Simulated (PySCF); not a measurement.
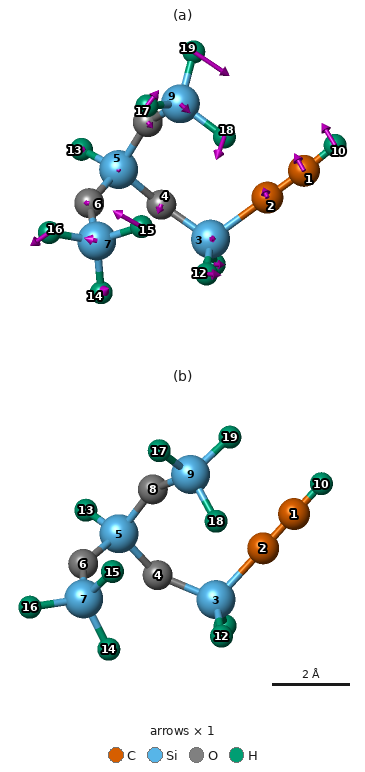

The structure of C2H10O3Si4 before (top) and after (bottom) a relaxation, at one scale. The purple arrows give the displacements, at their true length.

The picture is a ball-and-stick view, seen at a tilt.

The start comes from GFN2-xTB. Its atoms were then displaced at random by about 0.01 Å.

All numbers below come from PySCF 2.14.0, density-fitted response routines, PBE0-D3(BJ)/def2-SVP geometry optimisation, gas phase. 

What changed between the two?

Answer. An H atom moves most after the best rigid fit: 1.14 Å. By element the largest moves are H 1.14 Å, C 0.56 Å, Si 0.37 Å, O 0.27 Å. Some distances before and after: O–Si 1.581 → 1.654 Å, H–Si 1.451 → 1.493 Å, O–Si 1.609 → 1.643 Å, O–Si 1.625 → 1.660 Å. Bond angles that change, for instance: O–Si–H 101.1° → 109.2°, O–Si–H 102.5° → 108.7°, H–Si–H 114.5° → 110.6°. Among other motions, groups turn about O–Si by about 40°, O–Si by about 30°, O–Si by about 30°. Over 20 geometry steps the energy falls by 11.0 kcal/mol. The run took 7.3 min on 1 thread of Arm Neoverse V2 (shared host).
